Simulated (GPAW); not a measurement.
# Eigenchannels: W chain with two B atoms in line

The transmission of a W chain with two B atoms in line is taken apart here into eigenchannels, independent ways through the junction (PBE in GPAW, DZP basis). They are numbered by size at each energy, so that one number can stand for different waves at different energies. The atoms stand where they were built, without relaxation. Spin–orbit coupling is left out. Both spins are treated alike.

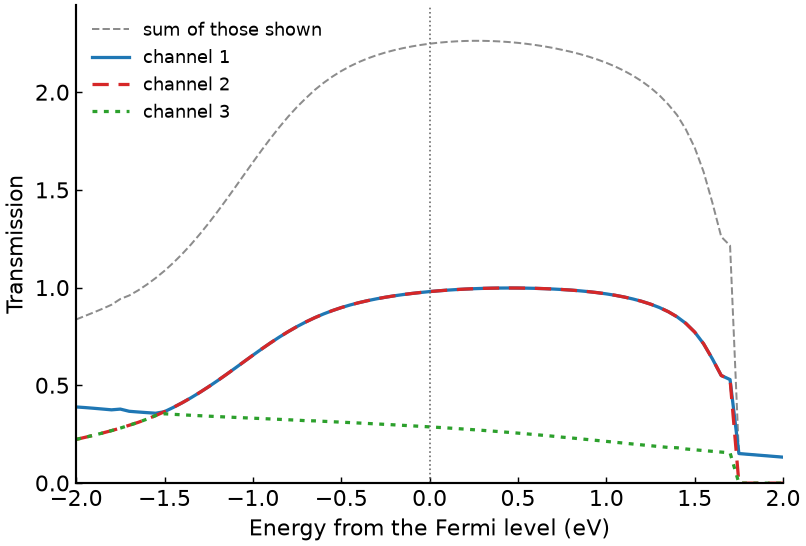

At the Fermi level channel 1, channel 2 and channel 3 pass 0.98, 0.98 and 0.29 of an electron wave for each spin. In this window channel 2 passes more than a tenth only up to 1.70 eV. The leads are straight, evenly spaced chains, which a free chain of such atoms needn't be.

Values given without a source come from calculations.

The run (GPAW, transmission, PBE, LCAO, BW7, 16 atoms, k-mesh 1×1×3, basis dzp, transverse mesh 1×1) took 5.1 min on 1 thread of Arm Neoverse N1, shared host.
